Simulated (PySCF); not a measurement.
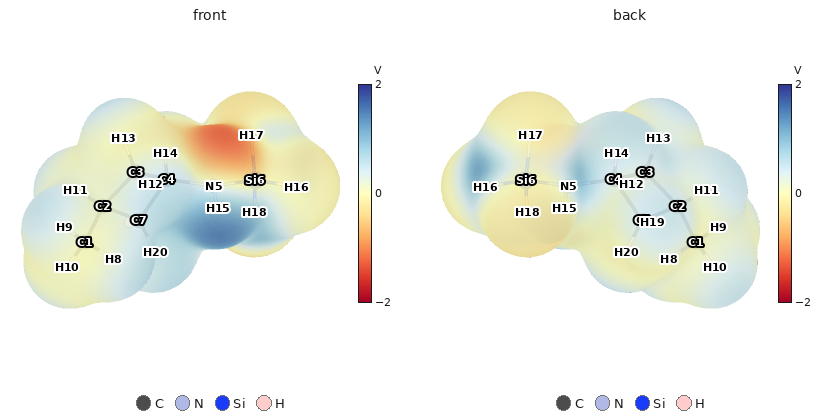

Figure 1: C$_{5}$H$_{13}$NSi. The molecular electrostatic potential painted on the density surface at 0.002 e/bohr³, seen from the front and from behind; red is negative and blue positive.

Geometry: GFN2-xTB.

The calculation used PBE0/pcSseg-1, SCF density, gas phase, non-relativistic in PySCF.

```tsv
atom	x (Å)	y (Å)	z (Å)
C	-2.6299	0.4555	-0.8843
C	-1.6488	-0.2972	-0.0044
C	-0.5693	-1.1278	-0.7235
C	0.5031	-0.5006	0.1886
N	1.6922	-0.0244	-0.4499
Si	3.1590	0.3032	0.3829
C	-0.5409	0.5351	0.6671
H	-2.0995	1.0574	-1.6195
H	-3.2779	-0.2408	-1.4127
H	-3.2508	1.1165	-0.2828
H	-2.1948	-0.8976	0.7261
H	-0.4414	-0.8304	-1.7633
H	-0.6708	-2.2095	-0.6765
H	0.8043	-1.1722	0.9941
H	1.4739	0.5414	-1.2574
H	4.0976	0.6634	-0.6769
H	3.5164	-0.9348	1.0761
H	3.0928	1.3897	1.3748
H	-0.6203	0.6811	1.7421
H	-0.4000	1.5025	0.1868
```

Question: Where is the surface potential most negative and most positive?

Answer: The most negative region (about −1.2 V, or −28 kcal/mol for a unit charge) lies over N5, the most positive (about +1.5 V, or +35 kcal/mol for a unit charge) over H15. N5 is a likely acceptor of a hydrogen bond.

Question: How polar is the molecule by this calculation?

Answer: Its dipole moment is 1.03 D.

The PBE0/pcSseg-1 NMR shielding run behind this (20 atoms in its input) took 66 s of wall time on one thread of Arm Neoverse N1, with a peak memory of 0.85 GiB. The host was shared with other jobs.
